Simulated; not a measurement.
## SnGe (model cell, started as wurtzite): from the cell to its phonons

Wanted: phonon frequencies of SnGe (model cell, started as wurtzite) and what follows from them.

Main program and level: unnamed code; DFT LDA, scalar-relativistic, plane waves, PAW.

The structure was built from a prototype and need not be the compound's stable phase.

## (1) Starting point

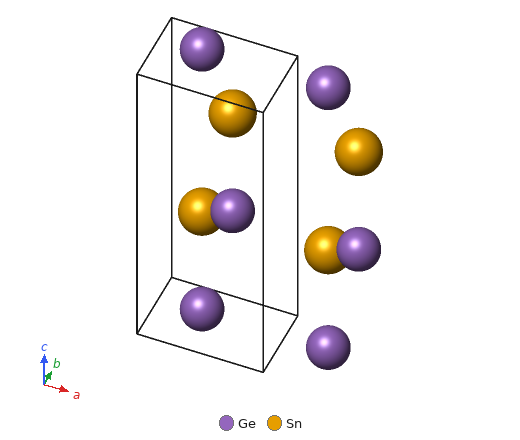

Start, viewed from a free direction; germanium purple, tin orange. 2×1×1 cells are drawn. Some periodic images of atoms are drawn too.

## (2) Relaxation

The cell and atoms are relaxed, since residual forces and stress would shift the frequencies.

input.yaml

```yaml
crystal:
  lattice:
    - [4.19059, 0.0, 0.0]
    - [-2.09529, 3.62915, 0.0]
    - [0.0, 0.0, 6.84323]
  atoms:
    - { symbol: Ge, position: [0.333333, 0.666667, 0.0] }
    - { symbol: Ge, position: [0.666667, 0.333333, 0.5] }
    - { symbol: Sn, position: [0.333333, 0.666667, 0.375] }
    - { symbol: Sn, position: [0.666667, 0.333333, 0.875] }
kpoints:
  mp_grid: { grid: [12, 12, 6] }
hamiltonian:
  xc: lda
scf:
  occupations: { method: gaussian, width: 0.1 }
output:
  forces: true
  stress: true
  eigenvalues: true
  write_density: true
  write_potential: true
  elf: true
  volumetric_format: npy
relax:
  adjacent_minimum: "off"
  f_tol: 0.005
  max_steps: 80
  cell: { stress_tol: 0.05 }
```

Command:

```sh
> dft run input.yaml --threads 4 --pin off --max-ram 7168MiB --backend cpu --events-out ev --progress --plain --runs-dir out
```

Numbers of over 12 decimals in the logs are rounded to 6 here.

Log:

```text
Warning: the atoms were moved onto the symmetric positions of the space group found under crystal.symmetry.tolerance 1.0e-5 (fractional; no operation is sought that the atoms, as they stand in a round, miss by more than twice it, and no atom is moved by as much as it), and the run uses the moved positions. Before a round's move an operation carried an atom to 4.19e-6 Å from where it should land, the largest such dist [...]
Engine: dft, aarch64-unknown-linux-gnu
Pseudopotentials: kind: paw
Pseudopotential: Ge, paw, valence charge 14, recommended cutoff 420 eV (normal), Ge.paw
Pseudopotential: Sn, paw, valence charge 14, recommended cutoff 420 eV (normal), Sn.paw
Functional definition: SPW92
  exchange = slater_x
  correlation = pw_c
Crystal: 4 atoms, lattice volume = 104.074 Å³
Basis set: ecut = 420 eV, 1985 PW (Γ)
Bands: 34, of which v1, the nominal top of the filled ones, is band 28 counted from 1 (27 counted from 0)
Symmetry: 12 space group operations
Space group: P63mc (ITA 186), of the structure as read, at distance tolerance 4.7e-5 Å
k-points: 76 of 864 (time reversal used)
Non-local potential: Ge, projectors of the file, l = 0: 2, l = 1: 2, l = 2: 3, l = 3: 1
Non-local potential: Sn, projectors of the file, l = 0: 2, l = 1: 2, l = 2: 2, l = 3: 2
PAW form: soft (Blöchl's): semilocal exchange-correlation on the pseudo side does not see the compensation charge
PAW frozen core: Ge, regenerated for the run's functional, and the local potential with it (the file was generated under x = pbe(κ = 0.804, μ = 0.219515), c = pbe(β = 0.066725))
PAW frozen core: Sn, regenerated for the run's functional, and the local potential with it (the file was generated under x = pbe(κ = 0.804, μ = 0.219515), c = pbe(β = 0.066725))
PAW one-centre angular grid: Ge, 590 points (default); XC on 64 Gauss nodes
PAW one-centre angular grid: Sn, 590 points (default); XC on 64 Gauss nodes
Initial density: superposition of atomic densities (neutral atoms: chi_scale 0, normalization atom), corrected by the library's trained network
Initial wavefunctions: pseudopotential atomic-orbital guess
Functional: x = slater, c = lda
SCF iter   1: F=—  HF=-20190.203389 eV  |F-HF|=—  |Δ(HF+E_count)|=         —  Δρ=5.87e-3  dr2=1.50e-2  ethr=1.77e-3  ⟨swp⟩=6.5  Hψ=11323  notcnv=0
preconditioner: auto → Resta (q_TF=auto, 2.461 Å⁻¹)  ε∞=2.7  [insulator: Δε(μ)=0.141 eV  Ē_g=21.182 eV  σ=0.100 eV  W_gap=0.65  n_scr=22 (ndim 8)  ℏωp=27.2 eV  f_vac=0.060  D(μ)=0.13/eV (n_scr^D=0)  ε∞_Penn≈2.7]
SCF iter   2: F=—  HF=-20190.195229 eV  |F-HF|=—  |Δ(HF+E_count)|=   8.16e-3  Δρ=2.74e-3  dr2=3.08e-3  ethr=2.67e-5  ⟨swp⟩=2.0  Hψ=3943  notcnv=0
SCF iter   3: F=—  HF=-20190.194467 eV  |F-HF|=—  |Δ(HF+E_count)|=   7.62e-4  Δρ=4.39e-4  dr2=1.49e-4  ethr=5.50e-6  ⟨swp⟩=2.0  Hψ=4024  notcnv=0
SCF iter   4: F=—  HF=-20190.194421 eV  |F-HF|=—  |Δ(HF+E_count)|=   4.62e-5  Δρ=2.12e-4  dr2=2.52e-5  ethr=2.67e-7  ⟨swp⟩=2.0  Hψ=4612  notcnv=0
SCF iter   5: F=—  HF=-20190.194401 eV  |F-HF|=—  |Δ(HF+E_count)|=   1.98e-5  Δρ=3.12e-5  dr2=9.12e-7  ethr=4.51e-8  ⟨swp⟩=2.0  Hψ=4611  notcnv=0
SCF iter   6: F=—  HF=-20190.194401 eV  |F-HF|=—  |Δ(HF+E_count)|=   8.77e-8  Δρ=1.39e-5  dr2=1.65e-7  ethr=1.79e-10  ⟨swp⟩=13.5  Hψ=19286  notcnv=0
SCF iter   7: F=-20190.194401 eV  HF=-20190.194401 eV  |F-HF|=1.33e-9  |Δ(HF+E_count)|=   2.41e-8  Δρ=1.81e-6  dr2=4.43e-9  ethr=1.79e-10  ⟨swp⟩=8.6  Hψ=17709  notcnv=0
SCF 1 converged in 7 iterations: F = -20190.194401 eV  dr2 = 4.43e-9
  greatest PAW one-centre occupation: 0.998 electrons in one spin orbital (limit 2), on the Ge atom at site 0 (counted from 0), in its partial waves of l = 2
relax step   1: F+E_penalty+E_count = -20190.19440067 eV  Δ(F+E_penalty+E_count) = +0.000e0 eV  max|allowed force component| = 4.028e-2 eV/Å  Δτ_max = 0.0000 Å  P = +4.176 GPa  Ω = 104.074 Å³  (7 SCF iters, dr2 threshold 1.00e-7 eV, accepted)
Crystal: 4 atoms, lattice volume = 112.951 Å³
Basis set: ecut = 420 eV, 2201 PW (Γ)
Initial density: handed on by an earlier stage of this run
Initial wavefunctions: those handed on with the density
iter 1 solved again at ethr=3.71e-5 eV; its pass at ethr=3.10e-3 eV (dr2=2.08e-2 eV) is discarded
SCF iter   1: F=—  HF=-20190.274643 eV  |F-HF|=—  |Δ(HF+E_count)|=         —  Δρ=3.52e-3  dr2=2.14e-2  ethr=3.71e-5  ⟨swp⟩=2.0  Hψ=13556  notcnv=0
preconditioner: auto → Kerker (q_TF=auto, 2.427 Å⁻¹)  [metal: Δε(μ)=0.044 eV  Ē_g=20.909 eV  σ=0.100 eV  W_gap=0.25  n_scr=22 (ndim 8)  ℏωp=26.1 eV  f_vac=0.087  D(μ)=0.25/eV (n_scr^D=0)]
SCF iter   2: F=—  HF=-20190.271706 eV  |F-HF|=—  |Δ(HF+E_count)|=   2.94e-3  Δρ=2.32e-3  dr2=1.02e-2  ethr=3.71e-5  ⟨swp⟩=1.0  Hψ=2584  notcnv=0
SCF iter   3: F=—  HF=-20190.269512 eV  |F-HF|=—  |Δ(HF+E_count)|=   2.19e-3  Δρ=5.81e-4  dr2=7.36e-4  ethr=1.83e-5  ⟨swp⟩=2.0  Hψ=3093  notcnv=0
SCF iter   4: F=—  HF=-20190.269569 eV  |F-HF|=—  |Δ(HF+E_count)|=   5.72e-5  Δρ=3.60e-4  dr2=2.16e-4  ethr=1.31e-6  ⟨swp⟩=2.1  Hψ=4695  notcnv=0
SCF iter   5: F=—  HF=-20190.269515 eV  |F-HF|=—  |Δ(HF+E_count)|=   5.42e-5  Δρ=1.09e-4  dr2=2.61e-5  ethr=3.85e-7  ⟨swp⟩=2.0  Hψ=4713  notcnv=0
SCF iter   6: F=—  HF=-20190.269520 eV  |F-HF|=—  |Δ(HF+E_count)|=   4.90e-6  Δρ=3.74e-5  dr2=2.35e-6  ethr=4.66e-8  ⟨swp⟩=2.0  Hψ=4714  notcnv=0
SCF iter   7: F=—  HF=-20190.269521 eV  |F-HF|=—  |Δ(HF+E_count)|=   1.32e-6  Δρ=1.37e-5  dr2=4.06e-7  ethr=7.14e-10  ⟨swp⟩=11.0  Hψ=20392  notcnv=0
SCF iter   8: F=-20190.269521 eV  HF=-20190.269521 eV  |F-HF|=1.14e-8  |Δ(HF+E_count)|=   1.42e-7  Δρ=4.24e-6  dr2=3.41e-8  ethr=7.14e-10  ⟨swp⟩=9.3  Hψ=15566  notcnv=0
SCF 2 converged in 8 iterations: F = -20190.269521 eV  dr2 = 3.41e-8
relax step   2: F+E_penalty+E_count = -20190.26952147 eV  Δ(F+E_penalty+E_count) = -7.512e-2 eV  max|allowed force component| = 4.064e-2 eV/Å  Δτ_max = 0.0075 Å  P = -1.027 GPa  Ω = 112.951 Å³  energy of the carried Pulay correction = -1.856e-3 eV  (8 SCF iters, dr2 threshold 4.00e-7 eV, accepted)
Crystal: 4 atoms, lattice volume = 111.178 Å³
Basis set: ecut = 420 eV, 2177 PW (Γ)
iter 1 solved again at ethr=1.60e-6 eV; its pass at ethr=3.10e-3 eV (dr2=8.96e-4 eV) is discarded
SCF iter   1: F=—  HF=-20190.278060 eV  |F-HF|=—  |Δ(HF+E_count)|=         —  Δρ=8.37e-4  dr2=1.02e-3  ethr=1.60e-6  ⟨swp⟩=2.9  Hψ=14373  notcnv=0
preconditioner: auto → Kerker (q_TF=auto, 2.434 Å⁻¹)  [metal: Δε(μ)=0.113 eV  Ē_g=20.977 eV  σ=0.100 eV  W_gap=0.45  n_scr=22 (ndim 8)  ℏωp=26.4 eV  f_vac=0.066  D(μ)=0.17/eV (n_scr^D=0)]
SCF iter   2: F=—  HF=-20190.277895 eV  |F-HF|=—  |Δ(HF+E_count)|=   1.66e-4  Δρ=5.41e-4  dr2=4.89e-4  ethr=1.60e-6  ⟨swp⟩=1.0  Hψ=2584  notcnv=0
SCF iter   3: F=—  HF=-20190.277764 eV  |F-HF|=—  |Δ(HF+E_count)|=   1.31e-4  Δρ=1.28e-4  dr2=3.09e-5  ethr=8.73e-7  ⟨swp⟩=2.0  Hψ=3177  notcnv=0
SCF iter   4: F=—  HF=-20190.277763 eV  |F-HF|=—  |Δ(HF+E_count)|=   8.59e-7  Δρ=7.60e-5  dr2=1.03e-5  ethr=5.51e-8  ⟨swp⟩=2.3  Hψ=4521  notcnv=0
SCF iter   5: F=—  HF=-20190.277760 eV  |F-HF|=—  |Δ(HF+E_count)|=   2.33e-6  Δρ=2.44e-5  dr2=1.41e-6  ethr=1.84e-8  ⟨swp⟩=2.0  Hψ=4692  notcnv=0
SCF iter   6: F=-20190.277761 eV  HF=-20190.277761 eV  |F-HF|=4.11e-8  |Δ(HF+E_count)|=   1.90e-7  Δρ=8.31e-6  dr2=1.25e-7  ethr=7.14e-10  ⟨swp⟩=10.5  Hψ=20180  notcnv=0
SCF 3 converged in 6 iterations: F = -20190.277761 eV  dr2 = 1.25e-7
  greatest PAW one-centre occupation: 0.998 electrons in one spin orbital (limit 2), on the Ge atom at site 1 (counted from 0), in its partial waves of l = 2
relax step   3: F+E_penalty+E_count = -20190.27776060 eV  Δ(F+E_penalty+E_count) = -8.239e-3 eV  max|allowed force component| = 2.876e-2 eV/Å  Δτ_max = 0.0083 Å  P = -0.156 GPa  Ω = 111.178 Å³  energy of the carried Pulay correction = -1.497e-3 eV  (6 SCF iters, dr2 threshold 4.00e-7 eV, accepted)
[...]
relax step   4: F+E_penalty+E_count = -20190.27818996 eV  Δ(F+E_penalty+E_count) = -4.294e-4 eV  max|allowed force component| = 2.705e-3 eV/Å  Δτ_max = 0.0028 Å  P = -0.004 GPa  Ω = 110.866 Å³  energy of the carried Pulay correction = -1.433e-3 eV  (5 SCF iters, dr2 threshold 8.54e-8 eV, accepted)
Initial wavefunctions: pseudopotential atomic-orbital guess (no wavefunctions were taken with the density)
iter 1 solved again at ethr=5.62e-7 eV; its pass at ethr=3.10e-3 eV (dr2=3.15e-4 eV) is discarded
SCF iter   1: F=—  HF=-20190.278090 eV  |F-HF|=—  |Δ(HF+E_count)|=         —  Δρ=1.10e-3  dr2=2.87e-5  ethr=5.62e-7  ⟨swp⟩=2.8  Hψ=16246  notcnv=0
preconditioner: auto → Kerker (q_TF=auto, 2.435 Å⁻¹)  [metal: Δε(μ)=0.049 eV  Ē_g=20.985 eV  σ=0.100 eV  W_gap=0.27  n_scr=22 (ndim 8)  ℏωp=26.4 eV  f_vac=0.068  D(μ)=0.17/eV (n_scr^D=0)]
SCF iter   2: F=—  HF=-20190.279199 eV  |F-HF|=—  |Δ(HF+E_count)|=   1.11e-3  Δρ=5.57e-4  dr2=7.52e-6  ethr=5.12e-8  ⟨swp⟩=1.1  Hψ=2593  notcnv=0
SCF iter   3: F=—  HF=-20190.279582 eV  |F-HF|=—  |Δ(HF+E_count)|=   3.82e-4  Δρ=1.61e-5  dr2=4.48e-8  ethr=1.34e-8  ⟨swp⟩=1.0  Hψ=2584  notcnv=0
SCF iter   4: F=—  HF=-20190.279581 eV  |F-HF|=—  |Δ(HF+E_count)|=   9.02e-7  Δρ=2.80e-6  dr2=1.23e-8  ethr=8.00e-11  ⟨swp⟩=2.1  Hψ=4728  notcnv=0
SCF iter   5: F=—  HF=-20190.279581 eV  |F-HF|=—  |Δ(HF+E_count)|=   1.09e-9  Δρ=9.84e-7  dr2=2.23e-9  ethr=2.20e-11  ⟨swp⟩=3.0  Hψ=4761  notcnv=0
SCF iter   6: F=—  HF=-20190.279581 eV  |F-HF|=—  |Δ(HF+E_count)|=  4.44e-10  Δρ=3.36e-7  dr2=2.62e-10  ethr=3.98e-12  ⟨swp⟩=3.0  Hψ=4714  notcnv=0
SCF iter   7: F=-20190.279581 eV  HF=-20190.279581 eV  |F-HF|=0.00e0  |Δ(HF+E_count)|=  5.82e-11  Δρ=7.37e-8  dr2=8.50e-12  ethr=1.00e-12  ⟨swp⟩=6.7  Hψ=11335  notcnv=0
SCF 5 converged in 7 iterations: F = -20190.279581 eV  dr2 = 8.50e-12
relax step   5: F+E_penalty+E_count = -20190.27958088 eV  Δ(F+E_penalty+E_count) = -1.391e-3 eV  max|allowed force component| = 2.700e-3 eV/Å  Δτ_max = 0.0000 Å  P = -0.005 GPa  Ω = 110.866 Å³  stress off target by 1.31e-2 GPa  SCF on the basis re-selected at this cell (its energy is not comparable with the rows above)  (7 SCF iters)
basis re-selected at this cell: Δ(F+E_penalty+E_count) = -1.391e-3 eV, ΔP = -0.001 GPa vs the last step (what re-selecting the basis moved, of the pressure what is left beyond the Pulay correction that the steps carried, after the strain that the cell walked since its last selection, with what the two solves' SCF thresholds leave and, on support functions, any second-order correction that the steps lacked; it is no m [...]
SCF converged after 7 iterations
Free energy (F): -20190.279581 eV
Harris-Foulkes:  -20190.279581 eV  (|F-HF|=0.00e0)
Internal energy: -20190.278742 eV  (E = F + TS)
E sigma→0 (E₀):  -20190.279161 eV
Entropy (-TS):   -0.000839 eV (-0.210 meV/atom)
Fermi energy:    8.165639 eV
--- Per-component energies (eV) ---
  E_band       = -553.197584
  E_kinetic    = 601.907085
  E_local      = -7301.928815  (includes V_loc(G=0)·N_el)
  E_nonlocal   = 787.262217
  E_hartree    = 3517.922917
  E_xc         = -907.727759
  E_vxc        = -326.857661  (∫ρ·V_xc dr)
  E_paw        = -11875.577684  (= ΣΔE_a)
  E_vpaw       = -1349.426920  (= ΣTr[D̂ρ^β])
  E_aug_tail   = 0.000615  (compensation charges beyond the density's cutoff)
  E_ewald      = -5016.803767
  E_core_change = 4.666449  (= ΣΔE_core)
  E_smearing   = -0.000839  (= −TS)
  E_closure    = -0.000000  (closes the sum)
  Σ components = -20190.279581   (vs F -20190.279581, Δ=0.00e0)
--- Forces (eV/Å), atoms counted from 1 ---
  atom   1  Ge     0.00000000    -0.00000000    -0.00270144
  atom   2  Ge    -0.00000000     0.00000000    -0.00270144
  atom   3  Sn     0.00000000     0.00000000     0.00269865
  atom   4  Sn    -0.00000000     0.00000000     0.00269865
  max |Σ_I F_I| component: 5.58e-6 eV/Å
--- Stress (GPa, compression-positive) ---
       -0.013132      -0.000000      -0.000000
       -0.000000      -0.013132       0.000000
       -0.000000       0.000000       0.011147
  P = ⅓ Tr σ = -0.0050 GPa (-0.050 kbar)
--- Band table (eV; the first three rows and the last of 76) ---
  k-point 0: bands = [... 24 lower, 6.8167, 7.5310, 7.8695, 8.0543, 8.2769, 8.2769, 10.3174, 10.3174, ... 2 higher]
  k-point 1: bands = [... 24 lower, 6.8850, 6.8850, 7.9489, 8.1185, 8.1185, 8.8703, 10.4755, 10.4755, ... 2 higher]
  k-point 2: bands = [... 24 lower, 7.0838, 7.0838, 7.7675, 7.7675, 8.1828, 8.9439, 10.8461, 10.8461, ... 2 higher]
  k-point 75: bands = [... 24 lower, 4.3060, 4.3060, 6.3209, 6.3209, 9.2433, 9.2433, 11.9015, 11.9015, ... 2 higher]
--- Relaxed structure (4 steps of the walk, 4 accepted, 1 SCFs on fresh bases) ---
  F+E_penalty+E_count = -20190.27958088 eV   max|allowed force component| = 2.700e-3 eV/Å   (the final SCF, on the basis selected at the relaxed cell)
  cell:  # Å, volume = 110.8656 Å³
    - [4.268096, -2.9401458165377344e-6, 0]
    - [-2.134046, 3.696281, 3.049858745590506e-18]
    - [0, 5.750893540811911e-18, 7.027452]
  atoms:
    - { symbol: Ge, position: [0.333333, 0.666667, 0.000307619] }
    - { symbol: Ge, position: [0.666667, 0.333333, 0.500308] }
    - { symbol: Sn, position: [0.333333, 0.666667, 0.374692] }
    - { symbol: Sn, position: [0.666667, 0.333333, 0.874692] }
```

Elapsed: 34 s, on 4 threads of Arm Neoverse V2, shared host; peak memory 0.57 GiB; 2.2 min of CPU time.

The steps of the relaxation:

| step | energy less that of the first step (eV) | largest force component (eV/Å) | pressure (GPa) | volume (Å³) |
| --- | --- | --- | --- | --- |
| 1 | 0.0000 | 0.0403 | 4.18 | 104.07 |
| 2 | -0.0751 | 0.0406 | -1.03 | 112.95 |
| 3 | -0.0834 | 0.0288 | -0.16 | 111.18 |
| 4 | -0.0838 | 0.0027 | 0.00 | 110.87 |
| 5* | -0.0852 | 0.0027 | -0.01 | 110.87 |

Relaxation steps marked * repeat the geometry before them on a plane-wave basis chosen anew for their cell, so energy and pressure can jump there.

Forces are held to the 12 operations that the run works with; a distortion that breaks them can't arise in this run.

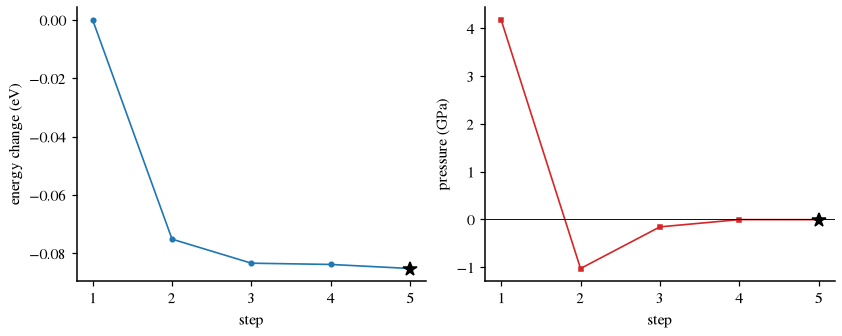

Energy and pressure along the relaxation. Stars mark steps on a basis chosen anew.

| conventional cell, symmetrised | before | after | change |
| --- | --- | --- | --- |
| a (Å) | 4.191 | 4.268 | +1.8 % |
| b (Å) | 4.191 | 4.268 | +1.8 % |
| c (Å) | 6.843 | 7.027 | +2.7 % |
| volume (Å³/atom) | 26.02 | 27.72 | +6.5 % |

Final coordinates:

```xyz
4
Lattice="4.2681 0.0000 0.0000 -2.1340 3.6963 0.0000 0.0000 0.0000 7.0275" Properties=species:S:1:pos:R:3 pbc="T T T"
Ge    0.0000    2.4642    0.0022
Ge    2.1340    1.2321    3.5159
Sn    0.0000    2.4642    2.6331
Sn    2.1340    1.2321    6.1469
```

Numbers from this step:

| Item | Value |
| --- | --- |
| pressure | -0.005039 GPa |
| volume per atom | 27.72 Å³ |
| gap on the k-mesh | 0 eV |

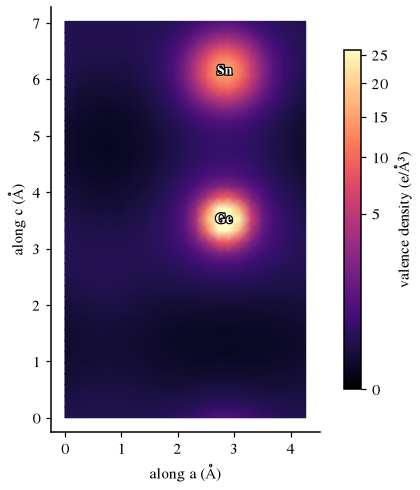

Valence density in the ac plane at fractional y = 0.333, with atoms of Ge and Sn within 0.2 Å of it. It is the smooth field of the valence electrons, not physical close to the nuclei. The colour scale is stretched toward low values.

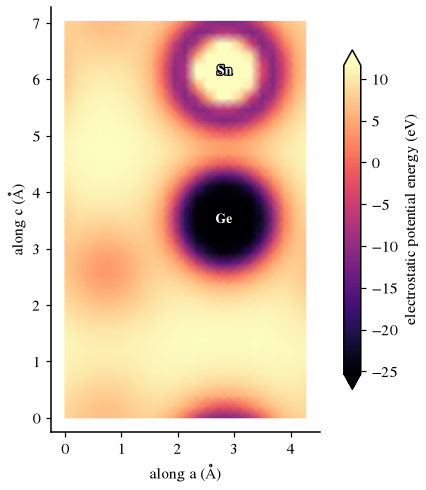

Electrostatic potential energy in the ac plane at fractional y = 0.333, with atoms of Ge and Sn within 0.2 Å of it. With pseudopotentials it is smooth inside the atoms' cores, unlike the true potential.

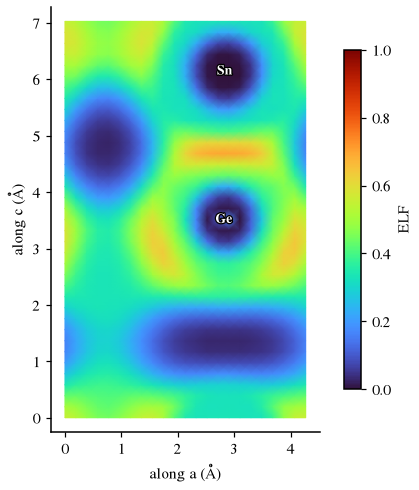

ELF in the ac plane at fractional y = 0.333, with atoms of Ge and Sn within 0.2 Å of it. It is the smooth field of the valence electrons, not physical close to the nuclei.

In this step the volume went from 26.02 to 27.72 Å³/atom.

## (3) Tight relaxation

Phonons need a cell at rest on their own settings, so the relaxation is repeated with tight tolerances on forces and stress, using the mesh and the filling of the phonon run that follows.

input.yaml

```yaml
crystal:
  lattice:
    - [4.2680964251, -2.9401e-06, 0.0]
    - [-2.1340456663, 3.6962814, 0.0]
    - [0.0, 0.0, 7.0274516333]
  atoms:
    - { symbol: Ge, position: [0.3333333333, 0.6666666667, 0.0003076193] }
    - { symbol: Ge, position: [0.6666666667, 0.3333333333, 0.5003076193] }
    - { symbol: Sn, position: [0.3333333333, 0.6666666667, 0.3746923807] }
    - { symbol: Sn, position: [0.6666666667, 0.3333333333, 0.8746923807] }
kpoints:
  mp_grid: { grid: [12, 12, 6] }
hamiltonian:
  xc: lda
scf:
  occupations: { method: methfessel_paxton, width: 0.15 }
output:
  forces: true
  stress: true
  eigenvalues: true
relax:
  adjacent_minimum: "off"
  f_tol: 0.001
  max_steps: 60
  cell: { stress_tol: 0.01 }
```

Log:

```text
[...]
Crystal: 4 atoms, lattice volume = 110.866 Å³
Basis set: ecut = 420 eV, 2177 PW (Γ)
Bands: 34, of which v1, the nominal top of the filled ones, is band 28 counted from 1 (27 counted from 0)
Symmetry: 12 space group operations
[...]
k-points: 76 of 864 (time reversal used)
[...]
--- Relaxed structure (3 steps of the walk, 3 accepted, 1 SCFs on fresh bases) ---
[...]
cell:  # Å, volume = 110.8537 Å³
    - [4.268019, -2.9400749023317526e-6, 0]
    - [-2.134007, 3.696214, 0]
    - [0, 0, 7.026947]
  atoms:
    - { symbol: Ge, position: [0.333333, 0.666667, 0.000270503] }
    - { symbol: Ge, position: [0.666667, 0.333333, 0.500271] }
    - { symbol: Sn, position: [0.333333, 0.666667, 0.374729] }
    - { symbol: Sn, position: [0.666667, 0.333333, 0.874729] }
[key lines of the parts left out:]
SCF converged after 9 iterations
Free energy (F): -20190.279075 eV
Fermi energy:    8.169555 eV
P = ⅓ Tr σ = -0.0002 GPa (-0.002 kbar)
```

It took 24 s on 4 threads; peak memory 0.55 GiB.

Little changed from the start: no atom moved by 0.005 Å and no cell edge by 0.1 %.

Numbers from this step:

```yaml
pressure: -1.57e-4 GPa
volume_per_atom: 27.71 Å³
```

The largest force component left is 0.020 meV/Å and the pressure is 0.000 GPa, within the tolerances set. The cell now holds 27.71 Å³/atom.

(Part 1 of 2 ends here.)

[Logs are printed without paths, hosts, clocks, repeated set-up lines and the standing remarks that a program may print on its own settings, such as how far it seeks lower states.]

[Hosts, paths, dates, database ids (printed as entryN), source tags and the programs' standing remarks are cut or masked in the printed files.]
